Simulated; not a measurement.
# SrHfO3 (model cell, started as cubic perovskite with Hf in the octahedra): a soft mode frozen in, part 3 of 3

Aim: this structure of SrHfO3 (model cell, started as cubic perovskite with Hf in the octahedra) is to be tested for unstable modes, and one is followed downhill.

DFT PBEsol, scalar-relativistic, plane waves, PAW; PAW set soft_1.

So far. Step 4 (The mode frozen in, largest atomic shift 0.45 Å): The run ends at a pressure of -3.32 GPa, with forces up to 0.11 eV/Å. Step 5 (Energy along the mode, all amplitudes (two of the runs …): The lowest of the steps tried is at 0.45 Å, 27.4 meV/atom below the parent; the bottom of the well need not coincide with a step.

The structure was built from a prototype and need not be the compound's stable phase.

### 6. Relaxing from the distorted cell (continued)

The steps of the relaxation:

```csv
step,energy less that of the first step (eV),largest force component (eV/Å),pressure (GPa),volume (Å³)
1,0.0000,0.1076,-3.32,276.95
2,-0.1391,0.0451,1.87,267.89
3,-0.1507,0.0128,0.08,270.59
4,-0.1496,0.0290,0.20,270.68
5,-0.1508,0.0041,0.00,270.75
6,-0.1508,0.0006,0.00,270.74
7*,-0.1393,0.0007,-0.09,270.74
8,-0.1398,0.0001,0.00,270.58
9*,-0.1395,0.0001,0.00,270.58
```

Relaxation steps marked * repeat the geometry before them on a plane-wave basis chosen anew for their cell, so energy and pressure can jump there. Relaxation step 4 was tried and not accepted.

The run keeps the 16 symmetry operations that it works with, so distortions that break them were not tested.

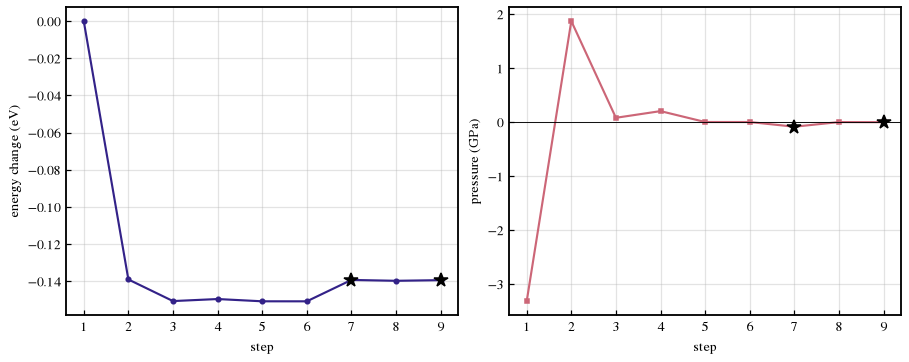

Energy and pressure along the relaxation. Stars mark steps on a basis chosen anew.

| conventional cell, symmetrised | before | after | change |
| --- | --- | --- | --- |
| a (Å) | 5.807 | 5.717 | -1.6 % |
| b (Å) | 5.807 | 5.717 | -1.6 % |
| c (Å) | 16.425 | 16.556 | +0.8 % |
| volume (Å³/atom) | 13.85 | 13.53 | -2.3 % |

The atoms that moved most (Å, as changes of fractional coordinates times the final cell):

```csv
atom,dx,dy,dz,length
O12,0.004,0.012,0.000,0.013
O15,0.004,0.000,0.012,0.013
O16,0.004,0.000,-0.012,0.013
O13,-0.004,0.000,-0.012,0.013
O14,-0.004,0.000,0.012,0.013
O10,-0.004,-0.012,0.000,0.013
O11,0.004,-0.012,0.000,0.013
O9,-0.004,0.012,0.000,0.013
```

Final coordinates:

```xyz
20
Lattice="0.0000 -4.0426 -4.0426 0.0000 -4.0426 4.0426 -8.2781 -4.0426 0.0000" Properties=species:S:1:pos:R:3 pbc="T T T"
Sr   -4.1391   -8.0853    0.0000
Sr   -4.1391   -4.0426    0.0000
Sr    0.0000   -4.0426    0.0000
Sr    0.0000    0.0000    0.0000
Hf   -2.0724   -6.0640    2.0213
Hf   -2.0724   -6.0640   -2.0213
Hf   -6.2058   -6.0640    2.0213
Hf   -6.2058   -6.0640   -2.0213
O    -2.0737   -5.6086    0.0000
O    -2.0737   -2.4767    0.0000
O    -6.2045   -6.5194    0.0000
O    -6.2045   -9.6512    0.0000
O    -2.0737   -4.0426   -2.4767
O    -2.0737   -4.0426    2.4767
O    -6.2045   -8.0853    2.4767
O    -6.2045   -8.0853   -2.4767
O    -4.1391   -6.0640    2.0213
O    -4.1391   -6.0640   -2.0213
O     0.0000   -2.0213    2.0213
O     0.0000   -2.0213   -2.0213
```

Numbers from this step:

```yaml
pressure: -0.002426 GPa
gap_on_the_k_mesh: 3.870 eV
volume_per_atom: 13.53 Å³
```

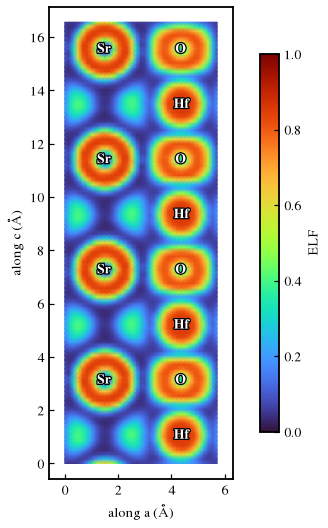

ELF in the ac plane of the conventional cell at fractional y = 0.000, with atoms of Sr and Hf and O within 0.2 Å of it. It is the smooth field of the valence electrons, not physical close to the nuclei. The map starts off the cell's origin, so that atoms lie inside it.

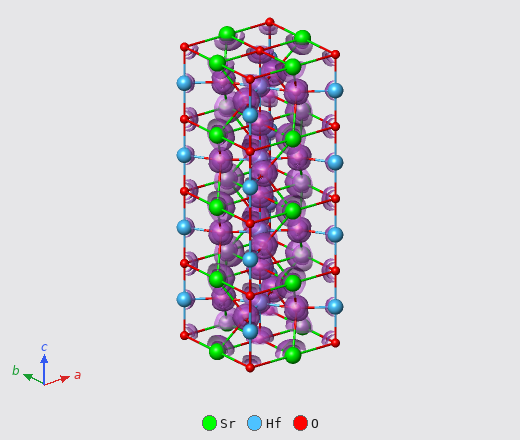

Surface of ELF = 0.79.

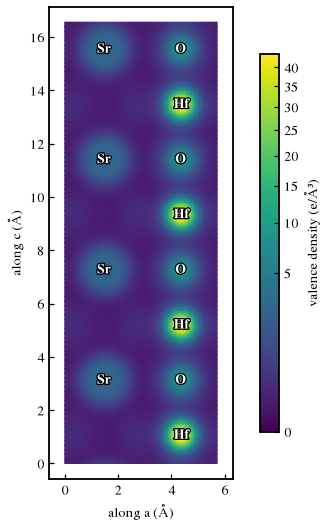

Valence density in the ac plane of the conventional cell at fractional y = 0.000, with atoms of Sr and Hf and O within 0.2 Å of it. It is the smooth field of the valence electrons, not physical close to the nuclei. The map starts off the cell's origin, so that atoms lie inside it. The colour scale is stretched toward low values.

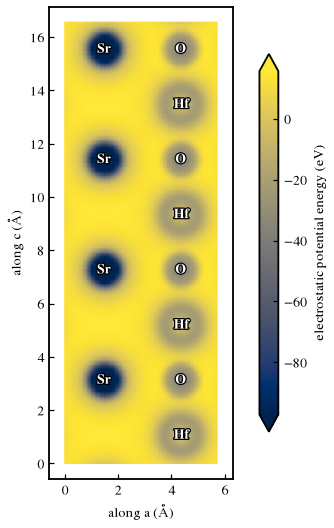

Electrostatic potential energy in the ac plane of the conventional cell at fractional y = 0.000, with atoms of Sr and Hf and O within 0.2 Å of it. With pseudopotentials it is smooth inside the atoms' cores, unlike the true potential. The map starts off the cell's origin, so that atoms lie inside it.

The distorted start has space group I4/mcm; the relaxation ends in I4/mcm.

### 7. The phases reached

The phases reached along the modes that were followed are set side by side.

Energies are those of the first relaxation, on the mesh of the frozen mode; space group, volume and gap are those of the last relaxation. Phases, by row:

| mode frozen in | space group | energy from parent (meV/atom) | volume (Å³/atom) | gap on mesh (eV) | lowest zone-centre optical mode (cm⁻¹) | largest shift (Å) |
| --- | --- | --- | --- | --- | --- | --- |
| parent | Pm-3m | 0 | 13.85 | 3.724 | – | – |
| q = (-0.5, -0.5, -0.5), 176i cm⁻¹ | I4/mcm | -38.23 | 13.51 | 4.093 | -79.5 | 0.464 |
| q = (-0.5, -0.5, -0.5), 176i cm⁻¹ | R-3c | -40.26 | 13.54 | 4.068 | -41.6 | 0.384 |
| q = (-0.5, -0.5, -0.5), 176i cm⁻¹ | Imma | -42.48 | 13.52 | 4.002 | 73.8 | 0.468 |
| q = (0.25, -0.5, -0.5), 170i cm⁻¹ | I4/mcm | -34.39 | 13.53 | 3.87 | – | 0.455 |

### 8. Outcome

```
unstable mode of the parent                                                      : q = (0.25, -0.5, -0.5), 170i cm⁻¹
depth at the lowest point sampled                                                : 27.4 meV/atom
largest atomic shift at that point                                               : 0.45 Å
space group reached (within 0.01 Å)                                              : I4/mcm
energy gained over the parent (first relaxation, on the mesh of the frozen mode) : 34.4 meV/atom
volume per atom, phase reached                                                   : 13.5 Å³
gap on the k-mesh, phase reached                                                 : 3.87 eV
```

Along this mode the structure falls into I4/mcm, 34.4 meV/atom below the parent. At the parent's cell the well is 27.42 meV/atom deep on the steps tried, with its lowest point at a shift of 0.45 Å. Relaxing atoms and cell changes the gain by +6.97 meV/atom against the lowest step (energies at zero smearing). The modes of the phase reached were not computed on this path. Of the 4 patterns followed to their end from this parent, this one ends 8.09 meV/atom above the lowest, Imma. Each path keeps the symmetry of its pattern, so a lower phase may lie along a pattern not tried. Spin-orbit coupling is left out, which can matter for the heavy elements here. The PAW files were made for PBE and serve the other functionals too. The starting cell was built on a prototype and not taken from a measurement, so the phase need not exist.

Measured cost of this study's runs, whether or not they are used above (PBEsol, SrHfO3, cutoff 420 eV), all on 4 threads of Arm Neoverse V1, shared host:

| run | atoms | k-mesh | q-mesh | runs | wall time |
| --- | --- | --- | --- | --- | --- |
| SCF | 5 | 4×4×4 | – | 1 | 0.89 s |
| cell relaxation | 5 | 6×6×6 | – | 1 | 7.2 s |
| cell relaxation | 5 | 8×8×8 | – | 1 | 3.8 s |
| DFPT phonons | 5 | 8×8×8 | – | 1 | 90 s |
| DFPT phonons | 5 | 8×8×8 | 4×4×4 | 1 | 18 min |
| SCF | 10 | 6×6×6 | – | 24 | 3.6 to 12 s each |
| cell relaxation | 10 | 6×6×6 | – | 6 | 13 to 85 s each |
| DFPT phonons | 10 | 6×6×6 | – | 3 | 7.8 to 14 min each |
| SCF | 20 | 4×4×4 | – | 8 | 9.6 to 12 s each |
| cell relaxation | 20 | 4×4×4 | – | 1 | 1.7 min |

[Logs are printed without paths, hosts, clocks, repeated set-up lines and the standing remarks that a program may print on its own settings, such as how far it seeks lower states.]

[Hosts, paths, dates, database ids (printed as entryN), source tags and the programs' standing remarks are cut or masked in the printed files.]
